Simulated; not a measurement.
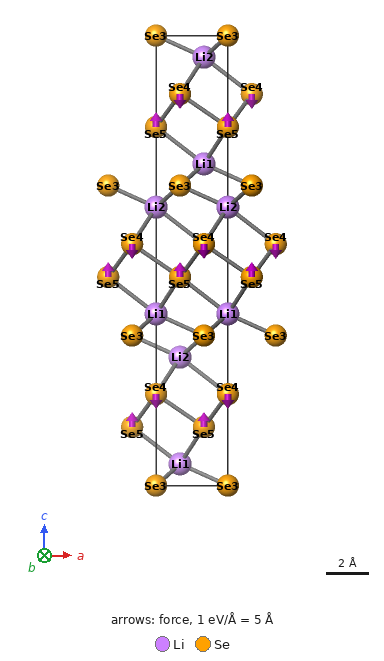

Starting geometry of a crystal of Li₂Se₃ (built on the tetradymite_166 type) with the computed forces as purple arrows. Style: ball-and-stick. Shown: the conventional cell (3 times the calculation's cell), along the b axis. Lengths and directions refer to the drawn axes.

Case: tetradymite type (R-3m, No. 166).

Theory: DFT PBE, scalar-relativistic, plane waves, PAW.

Input file:
```yaml
crystal:
  lattice:
    - [1.9843879267, 1.1456869037, 7.1811103861]
    - [-1.9843879267, 1.1456869037, 7.1811103861]
    - [0.0, -2.2913738073, 7.1811103861]
  atoms:
    - { symbol: Li, position: [0.3814320904, 0.3814320904, 0.3814320904] }
    - { symbol: Li, position: [0.6185679096, 0.6185679096, 0.6185679096] }
    - { symbol: Se, position: [0.0, 0.0, 0.0] }
    - { symbol: Se, position: [0.2030955726, 0.2030955726, 0.2030955726] }
    - { symbol: Se, position: [0.7969044274, 0.7969044274, 0.7969044274] }
basis:
  ecutwfc: 420
kpoints:
  mp_grid: { grid: [12, 12, 12] }
hamiltonian:
  xc: pbe
scf:
  occupations: { method: gaussian, width: 0.1 }
output:
  forces: true
  stress: true
  eigenvalues: true
relax:
  adjacent_minimum: "off"
  f_tol: 0.01
  max_steps: 80
  cell: { stress_tol: 0.05 }
```

Launched with:
```bash
dft run input.yaml --threads 1 --pin off --max-ram 2560MiB --backend cpu --events-out ev --progress --plain --runs-dir out
```

**What follows when this structure is relaxed?**

It isn't relaxed: the largest force vector, on Se atoms, is 0.14 eV/Å. The final displacements follow the starting forces only in part (cosine between the two patterns 0.75). After 15 accepted moves (17 points after the start) the energy has fallen by 0.645 eV per cell of the calculation. The largest force component goes from 0.14 to 0.00058 eV/Å. The pressure goes from 0.05 to 0.00 GPa. At 2 points the geometry stayed and the basis and grid were re-selected for the new cell (energy shift of 7.5 meV per cell of the calculation at most each time). The largest moves relative to the cell, 0.62 Å, are those of Se4 and Se5. Se4 goes along −c. By element the largest moves are Se 0.62 Å, Li 0.55 Å. The drawn cell changes as follows: a = b 3.969 → 4.266 Å (+7.5 %), c 21.543 → 26.480 Å (+22.9 %); the volume changes by +42.0 %. Some distances before and after: Li1–Se5 2.895 → 4.158 Å, Se4–Se5 2.777 → 2.557 Å, Li1–Se3 2.515 → 2.566 Å. Near contacts open: Li1–Se5 (2.90 → 4.16 Å), Li2–Se4 (2.90 → 4.16 Å). Among the angles between lasting bonds that change: Se5–Se4–Se5 91.2° → 113.0°, Li1–Se3–Li2 75.8° → 67.5°, Se3–Li1–Se3 104.2° → 112.5°. The space group stays R-3m (No. 166).

The PBE cell relaxation behind this (5 atoms in its input) took 9.8 min of wall time on one thread of Arm Neoverse V2, with a peak memory of 0.8 GiB. The host was shared, and the program was a development build.
